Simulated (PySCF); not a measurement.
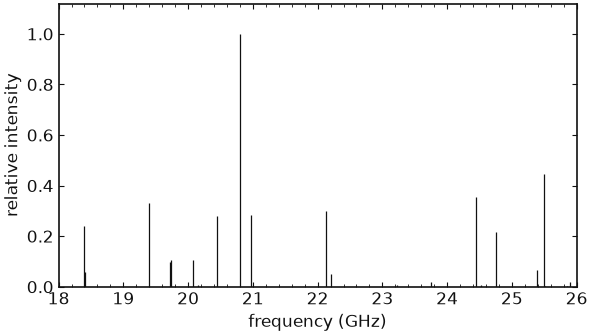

Simulated rotational absorption lines between 18 and 26 GHz at 2 K: rigid rotor with the equilibrium constants and dipole of one optimised conformer (PBE0-D3(BJ)/def2-SVP, PySCF 2.14.0), commonest isotopes; no centrifugal distortion, hyperfine structure, internal rotation or nuclear-spin weights; lines within 1 MHz of each other are summed.

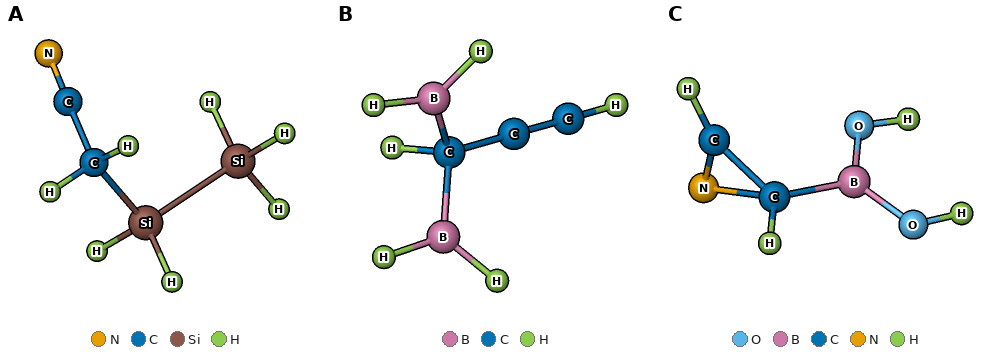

Question: Which molecule gives this spectrum? The candidates are drawn in the second picture.

Answer: Structure B, C₃H₆B₂, SMILES BC(B)C#C. Rotational constants A, B, C = 9.647, 3.720, 2.860 GHz, |μa|, |μb|, |μc| = 0.31, 0.01, 0.60 D.

Note: coarse grid, loose stop and no frequency check, small forces are noise and the end may be a saddle.

Timing: 3 timed runs behind this (PBE0-D3(BJ)/def2-SVP geometry optimisation; inputs of 10 to 12 atoms) took 36 to 48 s of wall time each, on one thread of Arm Neoverse N1. The hosts were shared, so the times are rough.
